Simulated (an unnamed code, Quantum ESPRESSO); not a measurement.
# Mo(110) under a row of overlayers, part 6 of 7

Which overlayers raise and which lower the work function of Mo(110), and does electronegativity predict it?

Quantum ESPRESSO 7.5; plane-wave DFT, PBE, GBRV ultrasoft pseudopotentials; geometry by the unnamed code with PAW datasets.

So far. Step 9 (Projections on atomic orbitals, Au overlayer): The atomic orbitals miss 0.1 % of the occupied states; for empty states the projections can miss much more. Step 10 (Relaxation with the unnamed code, Pd overlayer): The relaxation lowers the energy by 37 meV an atom. Held were the atoms numbered 1, 2 and 3; the forces quoted are those on the free ones.

### 11. Self-consistent run, Pd overlayer

Level of this step: plane-wave DFT, PBE, GBRV ultrasoft pseudopotentials (Quantum ESPRESSO 7.5).

Input file Pd.esm.in:

```
&control
  prefix = 'Pd.esm'
  outdir = './out'
  pseudo_dir = './pseudo'
  calculation = 'scf'
  tprnfor = .true.
/
&system
  ibrav = 0
  nat = 6
  ntyp = 2
  ecutwfc = 40
  ecutrho = 200
  occupations = 'smearing'
  smearing = 'mv'
  degauss = 0.02
  assume_isolated = 'esm'
  esm_bc = 'bc1'
/
&electrons
  conv_thr = 1e-07
  mixing_beta = 0.4
  electron_maxstep = 120
  mixing_mode = 'local-TF'
/
ATOMIC_SPECIES
  Mo  95.9500  mo_pbe_v1.uspp.F.UPF
  Pd  106.4200  pd_pbe_v1.4.uspp.F.UPF
CELL_PARAMETERS angstrom
  2.22738636070000 -1.57500000000000 0.00000000000000
  2.22738636070000 1.57500000000000 0.00000000000000
  0.00000000000000 0.00000000000000 27.90954544300000
ATOMIC_POSITIONS crystal
  Mo  0.000000000000 0.000000000000 -0.198344712198
  Mo  0.500000000000 0.500000000000 -0.118537380198
  Mo  0.000000000000 0.000000000000 -0.038730048098
  Mo  0.500000000000 0.500000000000 0.041642298395
  Mo  0.000000000000 0.000000000000 0.121167143827
  Pd  0.500000000000 0.500000000000 0.198344712198
K_POINTS automatic
  10 10 1 0 0 0
```

Started as:

```sh
$ OMP_NUM_THREADS=1 mpirun -n 4 pw.x -nk 4 -in Pd.esm.in > Pd.esm.out
```

Log:

```text
[banner, memory and clock lines left out]
Program PWSCF v.7.5 starts

          URL

     Message from routine setup:
     using ibrav=0 with symmetry is DISCOURAGED, use correct ibrav instead

     G-vector sticks info

     bravais-lattice index     =            0
     lattice parameter (alat)  =       5.1551  a.u.
     unit-cell volume          =    1321.4644 (a.u.)^3
     number of atoms/cell      =            6
     number of atomic types    =            2
     number of electrons       =        86.00
     number of Kohn-Sham states=           52
     kinetic-energy cutoff     =      40.0000  Ry
     charge density cutoff     =     200.0000  Ry
     scf convergence threshold =      1.0E-07
     mixing beta               =       0.4000
     number of iterations used =            8  local-TF  mixing
     Exchange-correlation=  SLA  PW   PBX  PBC
                           (   1   4   3   4   0   0   0)

     Effective Screening Medium Method
     Boundary Conditions: Vacuum-Slab-Vacuum
     total charge in unit cell        =   0.0000
     grid points for fit at edges     =        4

     celldm(1)=   5.155135  celldm(2)=   0.000000  celldm(3)=   0.000000
     celldm(4)=   0.000000  celldm(5)=   0.000000  celldm(6)=   0.000000

     crystal axes: (cart. coord. in units of alat)
               a(1) = (   0.816497  -0.577350   0.000000 )
               a(2) = (   0.816497   0.577350   0.000000 )
               a(3) = (   0.000000   0.000000  10.230847 )

     reciprocal axes: (cart. coord. in units 2 pi/alat)
               b(1) = (  0.612372 -0.866025  0.000000 )
               b(2) = (  0.612372  0.866025 -0.000000 )
               b(3) = ( -0.000000  0.000000  0.097744 )

     PseudoPot. # 1 for Mo read from file:
     ./pseudo/mo_pbe_v1.uspp.F.UPF
     Pseudo is Ultrasoft + core correction, Zval = 14.0
     Generated by new atomic code, or converted to UPF format
     Using radial grid of  889 points,  6 beta functions with:
                l(1) =   0
                l(2) =   0
                l(3) =   1
                l(4) =   1
                l(5) =   2
                l(6) =   2
     Q(r) pseudized with  6 coefficients,  rinner =    1.000   1.000   1.000
                                                       1.000   1.000

     PseudoPot. # 2 for Pd read from file:
     ./pseudo/pd_pbe_v1.4.uspp.F.UPF
     Pseudo is Ultrasoft + core correction, Zval = 16.0
     Generated by new atomic code, or converted to UPF format
     Using radial grid of  887 points,  6 beta functions with:
                l(1) =   0
                l(2) =   0
                l(3) =   1
                l(4) =   1
                l(5) =   2
                l(6) =   2
     Q(r) pseudized with  8 coefficients,  rinner =    1.130   1.130   1.130
                                                       1.130   1.130

     atomic species   valence    mass     pseudopotential
     Mo               14.00    95.95000     Mo( 1.00)
     Pd               16.00   106.42000     Pd( 1.00)

      4 Sym. Ops. (no inversion) found

   Cartesian axes

     site n.     atom                  positions (alat units)
         1        Mo     tau(   1) = (   0.0000000   0.0000000  -2.0292343  )
         2        Mo     tau(   2) = (   0.8164966   0.0000000  -1.2127378  )
         3        Mo     tau(   3) = (   0.0000000   0.0000000  -0.3962412  )
         4        Mo     tau(   4) = (   0.8164966   0.0000000   0.4260360  )
         5        Mo     tau(   5) = (   0.0000000   0.0000000   1.2396425  )
         6        Pd     tau(   6) = (   0.8164966   0.0000000   2.0292343  )

     number of k points=    31  Marzari-Vanderbilt smearing, width (Ry)=  0.0200
                       cart. coord. in units 2pi/alat
        k(    1) = (   0.0000000   0.0000000   0.0000000), wk =   0.0200000
        k(    2) = (   0.0612372   0.0866025   0.0000000), wk =   0.0800000
        k(    3) = (   0.1224745   0.1732051   0.0000000), wk =   0.0800000
        k(    4) = (   0.1837117   0.2598076   0.0000000), wk =   0.0800000
        k(    5) = (   0.2449490   0.3464102   0.0000000), wk =   0.0800000
        k(    6) = (  -0.3061862  -0.4330127   0.0000000), wk =   0.0400000
        k(    7) = (   0.1224745  -0.0000000   0.0000000), wk =   0.0400000
        k(    8) = (   0.1837117   0.0866025   0.0000000), wk =   0.0800000
        k(    9) = (   0.2449490   0.1732051   0.0000000), wk =   0.0800000
        k(   10) = (   0.3061862   0.2598076   0.0000000), wk =   0.0800000
        k(   11) = (  -0.2449490  -0.5196152   0.0000000), wk =   0.0800000
        k(   12) = (  -0.1837117  -0.4330127   0.0000000), wk =   0.0800000
        k(   13) = (  -0.1224745  -0.3464102   0.0000000), wk =   0.0800000
        k(   14) = (  -0.0612372  -0.2598076   0.0000000), wk =   0.0800000
        k(   15) = (   0.0000000  -0.1732051   0.0000000), wk =   0.0400000
        k(   16) = (   0.2449490  -0.0000000   0.0000000), wk =   0.0400000
        k(   17) = (   0.3061862   0.0866025   0.0000000), wk =   0.0800000
        k(   18) = (   0.3674235   0.1732051   0.0000000), wk =   0.0800000
        k(   19) = (  -0.1837117  -0.6062178   0.0000000), wk =   0.0800000
        k(   20) = (  -0.1224745  -0.5196152   0.0000000), wk =   0.0800000
        k(   21) = (  -0.0612372  -0.4330127   0.0000000), wk =   0.0800000
        k(   22) = (   0.0000000  -0.3464102   0.0000000), wk =   0.0400000
        k(   23) = (   0.3674235   0.0000000   0.0000000), wk =   0.0400000
        k(   24) = (   0.4286607   0.0866025   0.0000000), wk =   0.0800000
        k(   25) = (  -0.1224745  -0.6928203   0.0000000), wk =   0.0800000
        k(   26) = (  -0.0612372  -0.6062178   0.0000000), wk =   0.0800000
        k(   27) = (  -0.0000000  -0.5196152   0.0000000), wk =   0.0400000
        k(   28) = (   0.4898979  -0.0000000   0.0000000), wk =   0.0400000
        k(   29) = (  -0.0612372  -0.7794229   0.0000000), wk =   0.0800000
        k(   30) = (   0.0000000  -0.6928203   0.0000000), wk =   0.0400000
        k(   31) = (  -0.6123724   0.0000000   0.0000000), wk =   0.0200000

     Dense  grid:    63255 G-vectors     FFT dimensions: (  24,  24, 240)

     Smooth grid:    45091 G-vectors     FFT dimensions: (  24,  24, 216)

     Initial potential from superposition of free atoms

     starting charge      85.4947, renormalised to      86.0000

     negative rho (up, down):  8.637E-02 0.000E+00
     Starting wfcs are   77 randomized atomic wfcs

     Self-consistent Calculation

     iteration #  1     ecut=    40.00 Ry     beta= 0.40
[...]
-7.6091  -7.2912  -7.2188  -6.7788  -6.7356  -6.4649  -6.1674  -6.0423
    -5.8294  -5.1098  -4.6446  -4.5800  -4.3665  -3.7799  -3.1604  -2.7868
    -2.6970  -2.4106  -2.2233  -1.5944

          k =-0.0612-0.4330 0.0000 (  5674 PWs)   bands (ev):

   -65.9168 -65.7958 -65.7524 -65.7233 -65.5609 -54.6533 -54.6368 -54.5562
   -40.4020 -40.3955 -40.2707 -40.2581 -40.0258 -39.9637 -39.9421 -39.8604
   -39.8302 -39.7590 -39.6724 -39.6132 -39.5335 -39.4689 -39.4111  -8.9353
    -8.8153  -8.6356  -8.4774  -8.3339  -7.9939  -7.8016  -7.7369  -7.6400
    -7.5251  -7.2908  -7.1752  -6.9886  -6.8021  -6.3796  -6.2627  -6.2176
    -5.8691  -5.4484  -5.1760  -4.9203  -4.4298  -3.7065  -3.5758  -3.0732
    -2.8655  -2.4370  -2.3354  -2.2474

          k = 0.0000-0.3464 0.0000 (  5678 PWs)   bands (ev):

   -65.9573 -65.8479 -65.7915 -65.7418 -65.5944 -54.6606 -54.5866 -54.5363
   -40.3447 -40.3234 -40.2152 -40.1474 -39.9453 -39.8386 -39.8011 -39.7726
   -39.7007 -39.6336 -39.6326 -39.5580 -39.4488 -39.4473 -39.3938  -9.1934
    -9.0150  -8.6268  -8.3626  -8.1940  -7.9746  -7.7646  -7.7124  -7.5229
    -7.5104  -7.4560  -7.1498  -7.0977  -6.8843  -6.7437  -6.6948  -6.3921
    -6.0702  -5.8686  -5.4993  -5.2294  -4.7631  -4.3305  -3.9086  -3.4550
    -2.7724  -2.7054  -2.4743  -2.3961

          k = 0.3674 0.0000 0.0000 (  5596 PWs)   bands (ev):

   -65.9181 -65.8274 -65.7403 -65.6582 -65.5348 -54.6496 -54.6327 -54.5826
   -40.3322 -40.2475 -40.2083 -40.1654 -40.1143 -40.0483 -39.9772 -39.9457
   -39.8148 -39.8053 -39.8030 -39.6372 -39.5306 -39.4975 -39.3404  -9.5530
    -9.1777  -9.0623  -8.8223  -8.7351  -8.5666  -8.4299  -8.1968  -7.8335
    -7.6821  -7.3009  -6.9886  -6.5760  -6.5189  -6.1834  -5.9925  -5.7806
    -5.0540  -4.8251  -4.7003  -4.5814  -4.4096  -4.2356  -3.8765  -3.7901
    -3.6142  -3.4814  -2.9719  -2.8217

          k = 0.4287 0.0866 0.0000 (  5650 PWs)   bands (ev):

   -65.8847 -65.7900 -65.7101 -65.6352 -65.5072 -54.6814 -54.6434 -54.5912
   -40.4371 -40.3841 -40.3175 -40.2712 -40.2322 -40.0878 -40.0269 -40.0057
   -39.9334 -39.8579 -39.7855 -39.6860 -39.5524 -39.5034 -39.3542  -9.3841
    -9.2912  -9.2132  -8.9904  -8.8954  -8.8312  -8.4766  -8.3483  -8.0869
    -7.9279  -7.5933  -7.2384  -6.6989  -6.5064  -6.0197  -5.8685  -5.0129
    -4.9149  -4.6680  -4.5262  -4.2483  -4.1861  -4.1066  -3.6110  -3.3807
    -2.5685  -2.2946  -2.1863  -1.8731

          k =-0.1225-0.6928 0.0000 (  5666 PWs)   bands (ev):

   -65.8638 -65.7612 -65.6941 -65.6325 -65.4952 -54.7039 -54.6404 -54.5997
   -40.5174 -40.4686 -40.4167 -40.3697 -40.1991 -40.1315 -40.0534 -40.0356
   -39.9898 -39.8727 -39.8357 -39.6603 -39.5935 -39.4777 -39.4011  -9.3104
    -9.1525  -8.9869  -8.9368  -8.8144  -8.6388  -8.3786  -8.2345  -8.1864
    -7.9690  -7.6593  -7.4472  -6.9578  -6.6194  -6.2282  -6.1113  -5.5074
    -4.7501  -4.6154  -4.4001  -4.0639  -3.8898  -3.6430  -3.4537  -3.0923
    -2.9183  -2.2142  -1.9360  -1.2036

          k =-0.0612-0.6062 0.0000 (  5665 PWs)   bands (ev):

   -65.8634 -65.7500 -65.6979 -65.6543 -65.5034 -54.6841 -54.6416 -54.6127
   -40.4496 -40.4083 -40.3884 -40.3505 -40.1868 -40.1714 -40.1018 -40.0398
   -39.9754 -39.9229 -39.8326 -39.6699 -39.5847 -39.4828 -39.4581  -9.0213
    -8.8361  -8.7346  -8.5449  -8.5013  -8.4487  -8.1691  -8.0641  -7.9409
    -7.7102  -7.4810  -7.2980  -7.1358  -6.7712  -6.6659  -6.3722  -5.9599
    -5.1862  -4.8198  -4.3714  -4.3526  -3.9496  -3.4395  -3.0290  -2.8127
    -2.7536  -2.3270  -2.2159  -1.5871

          k =-0.0000-0.5196 0.0000 (  5660 PWs)   bands (ev):

   -65.8837 -65.7613 -65.7188 -65.6924 -65.5285 -54.6465 -54.6290 -54.6257
   -40.3752 -40.3493 -40.2596 -40.2288 -40.1872 -40.1733 -40.0597 -39.9524
   -39.9313 -39.8779 -39.7961 -39.6520 -39.6116 -39.4935 -39.4695  -8.7189
    -8.4975  -8.4840  -8.3262  -8.2560  -8.1690  -8.0680  -7.8279  -7.6961
    -7.4307  -7.3826  -7.1627  -7.1125  -6.8768  -6.7888  -6.3702  -6.0600
    -5.5070  -5.2245  -4.9738  -4.7433  -4.2418  -3.5688  -3.1441  -2.8840
    -2.7117  -2.4390  -2.3734  -2.1832

          k = 0.4899-0.0000 0.0000 (  5644 PWs)   bands (ev):

   -65.8587 -65.7642 -65.6836 -65.6079 -65.4808 -54.7071 -54.6380 -54.6143
   -40.5609 -40.5023 -40.3654 -40.2361 -40.2165 -40.1722 -40.0987 -40.0857
   -40.0479 -39.9200 -39.7848 -39.7495 -39.6109 -39.5144 -39.3375  -9.7612
    -9.7069  -9.6334  -9.3539  -9.2716  -9.1609  -8.9060  -8.5528  -8.4033
    -7.9988  -7.3962  -7.3710  -6.3012  -6.2419  -5.9675  -5.1120  -4.8268
    -4.6690  -4.2126  -3.9936  -3.6817  -3.2144  -3.1816  -3.1551  -2.2525
    -1.9310  -1.8488  -1.5403  -1.2833

          k =-0.0612-0.7794 0.0000 (  5676 PWs)   bands (ev):

   -65.8436 -65.7460 -65.6707 -65.6006 -65.4698 -54.7221 -54.6355 -54.6235
   -40.6208 -40.5595 -40.4183 -40.2985 -40.2134 -40.1994 -40.1340 -40.1202
   -40.0744 -39.9258 -39.8473 -39.7215 -39.6444 -39.4960 -39.3551  -9.7683
    -9.7508  -9.6201  -9.3591  -9.2918  -9.1856  -8.9053  -8.5234  -8.4503
    -8.1305  -7.6077  -7.3376  -6.7183  -6.1347  -5.9198  -5.2988  -5.1088
    -4.2621  -4.0440  -3.7164  -3.4061  -3.2151  -3.0051  -2.9832  -2.1017
    -1.8993  -1.5209  -1.2099  -1.1145

          k = 0.0000-0.6928 0.0000 (  5686 PWs)   bands (ev):

   -65.8454 -65.7412 -65.6764 -65.6174 -65.4784 -54.7056 -54.6369 -54.6308
   -40.5538 -40.4927 -40.3501 -40.2851 -40.2746 -40.2142 -40.1807 -40.1018
   -40.0737 -39.9308 -39.8913 -39.7151 -39.6175 -39.4787 -39.4082  -9.5207
    -9.3160  -9.1338  -9.0832  -8.9696  -8.7837  -8.4726  -8.3034  -8.2170
    -8.0571  -7.7528  -7.2888  -7.2686  -6.5798  -6.1780  -5.6899  -5.6494
    -4.7936  -4.0895  -3.7393  -3.6710  -3.0135  -2.9328  -2.7388  -2.4203
    -2.2035  -2.0605  -1.8990  -1.8260

          k =-0.6124 0.0000 0.0000 (  5670 PWs)   bands (ev):

   -65.8359 -65.7399 -65.6617 -65.5886 -65.4600 -54.7352 -54.6336 -54.6264
   -40.6789 -40.6137 -40.4612 -40.3151 -40.2189 -40.1789 -40.1776 -40.1445
   -40.0390 -39.9640 -39.7918 -39.7712 -39.6537 -39.5073 -39.3363 -10.0038
    -9.9443  -9.8697  -9.5989  -9.4329  -9.4205  -9.1358  -8.7917  -8.5247
    -8.1211  -7.5073  -7.3439  -6.4191  -6.0332  -5.8063  -4.9339  -4.5913
    -4.0902  -4.0805  -3.9937  -3.3477  -3.1557  -2.8560  -2.4815  -1.5105
    -1.4486  -0.6889  -0.5650  -0.4408

     the Fermi energy is    -4.6559 ev

!    total energy              =    -895.26422104 Ry
     estimated scf accuracy    <       0.00000002 Ry
     smearing contrib. (-TS)   =      -0.00146278 Ry
     internal energy E=F+TS    =    -895.26275826 Ry

     The total energy is F=E-TS. E is the sum of the following terms:
     one-electron contribution =   31067.35043373 Ry
     hartree contribution      =  -15556.89162125 Ry
     xc contribution           =    -127.98097210 Ry
     ewald contribution        =  -16277.74059864 Ry

     convergence has been achieved in 109 iterations

     negative rho (up, down):  8.887E-02 0.000E+00

     Forces acting on atoms (cartesian axes, Ry/au):

     atom    1 type  1   force =     0.00000000    0.00000000    0.01939389
     atom    2 type  1   force =     0.00000000    0.00000000   -0.02341054
     atom    3 type  1   force =     0.00000000    0.00000000    0.00382753
     atom    4 type  1   force =     0.00000000    0.00000000   -0.00055084
     atom    5 type  1   force =     0.00000000    0.00000000    0.00104182
     atom    6 type  2   force =     0.00000000    0.00000000   -0.00064807

     Total force =     0.030670     Total SCF correction =     0.001314

     XML data file, charge density, pseudopotentials, collected wavefunctions

Note: The following floating-point exceptions are signalling: IEEE_DIVIDE_BY_ZERO IEEE_UNDERFLOW_FLAG
Note: The following floating-point exceptions are signalling: IEEE_DIVIDE_BY_ZERO IEEE_UNDERFLOW_FLAG
Note: The following floating-point exceptions are signalling: IEEE_DIVIDE_BY_ZERO IEEE_UNDERFLOW_FLAG
Note: The following floating-point exceptions are signalling: IEEE_DIVIDE_BY_ZERO IEEE_UNDERFLOW_FLAG
```

Read from the output:

```
free energy                                                    : -12180.6903 eV
Fermi energy                                                   : -4.656 eV
vacuum line at the lower end of the cell, over the Fermi level : 4.728 eV
vacuum line at the upper end of the cell, over the Fermi level : 4.584 eV
```

The potential energy, planar mean oscillates, so the rows of the table below give means over windows of 2.21 Å about each position, cut where the curve ends. Its maxima inside the range that stand out by 2 % of the span (Å: eV): -4.4: -2.13, -2.2: -2.27, 0.0: -2.14, 2.3: -2.39, 4.5: -1.74. Its minima: -5.6: -34.1, -3.3: -34.5, -1.1: -34.5, 1.2: -34.7, 3.4: -34.7, 5.6: -11.1.

Electrostatic potential energy of an electron; zero at the Fermi level. The potential energy, planar mean by z; means over each step:

```csv
z (Å),"potential energy, planar mean (eV)"
-12.84,4.73
-10.63,4.73
-8.42,4.54
-6.21,-12.7
-4.00,-16.2
-1.79,-16.2
0.42,-16.0
2.63,-16.3
4.84,-8.27
7.05,1.80
9.26,4.57
11.47,4.58
13.68,4.58
```

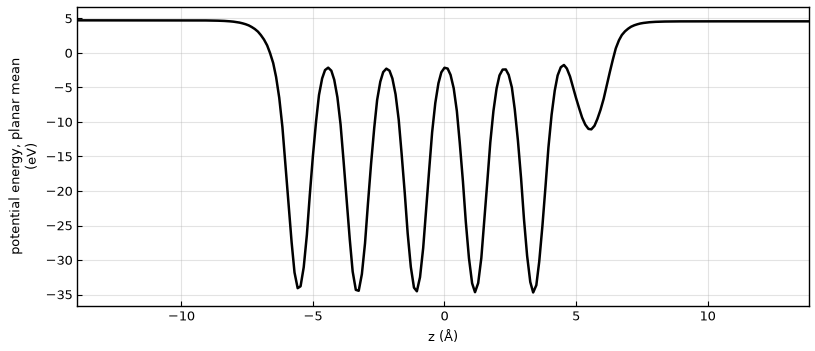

Potential energy, planar mean, plotted against z.

The covered face stands at 4.58 eV against 4.57 eV when clean.

Inside the slab this potential holds the local part of the pseudopotentials, which can be repulsive at the nuclei; only its value in the vacuum has a meaning of its own.

(Part 6 of 7 ends here.)

[Logs are printed without paths, hosts, clocks, repeated set-up lines and the standing remarks that a program may print on its own settings, such as how far it seeks lower states.]

[Hosts, paths, dates, database ids (printed as entryN), source tags and the programs' standing remarks are cut or masked in the printed files.]

[Maps of the electrostatic potential energy from the unnamed code leave out the sawtooth potential of an applied field or a dipole correction, so their vacuum need not be flat; planar profiles and work functions include it.]
